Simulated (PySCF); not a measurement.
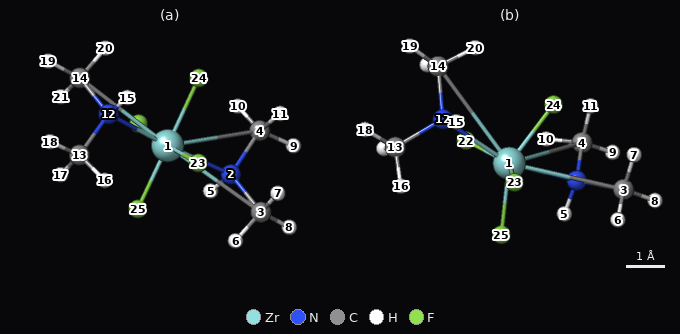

The structure of C4H14F4N2Zr before (left) and after (right) a relaxation, at one scale.

A ball-and-stick model, seen from a free direction.

The start comes from GFN2-xTB. Its atoms were then displaced at random by about 0.03 Å.

All numbers below come from PySCF 2.14.0, density-fitted response routines, PBE0-D3(BJ)/def2-SVP geometry optimisation, gas phase. 

### What changed between the two?

The relaxation stopped without meeting its thresholds, so the last structure isn't shown to be converged. The largest move after the best rigid fit is that of H16, 1.36 Å. By element the largest moves are H 1.36 Å, F 0.97 Å, C 0.91 Å, Zr 0.59 Å, N 0.26 Å. Some distances before and after: Zr1–C14 2.996 → 3.257 Å, Zr1–H17 3.119 → 3.342 Å, Zr1–C4 3.053 → 3.256 Å, Zr1–N2 2.194 → 2.386 Å. Among the angles between lasting bonds that change: F24–Zr1–F25 177.0° → 148.7°, F22–Zr1–F23 175.4° → 147.7°, N2–Zr1–F23 94.5° → 120.6°. The energy falls by 46.7 kcal/mol in 40 geometry steps. Cost: 14 min on 2 threads of Intel(R) Xeon(R) 6975P-C, with other jobs on the host.
